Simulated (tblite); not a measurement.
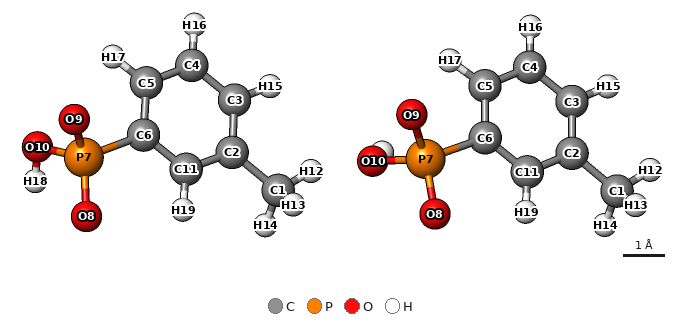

Two geometries of C$_{7}$H$_{8}$O$_{3}$P (charge −1), drawn at one scale. One is the start of a relaxation, the other its converged end. The picture is a ball-and-stick view, seen at a tilt.

All numbers below come from tblite 0.8.0, GFN2-xTB geometry optimisation, gas phase. 

**Which geometry has the lower energy?**

The left one is the relaxed one. Over 78 geometry steps the energy falls by 30.2 kcal/mol. The atom that moves furthest after the best rigid fit is H18 (0.86 Å). By element the largest moves are H 0.86 Å, O 0.38 Å, C 0.08 Å, P 0.08 Å. Some distances before and after: P7–O9 1.683 → 1.483 Å, C1–H12 1.139 → 1.089 Å, C6–P7 1.805 → 1.848 Å, P7–O10 1.704 → 1.675 Å. Among the angles between lasting bonds that change: C6–P7–O10 110.2° → 98.7°, P7–O10–H18 113.6° → 102.1°, O8–P7–O9 111.3° → 121.8°. Among other motions, torsion angles change about P7–O10 by about 90°. The run took 0.76 s on 1 thread of Arm Neoverse V1, on a shared host.
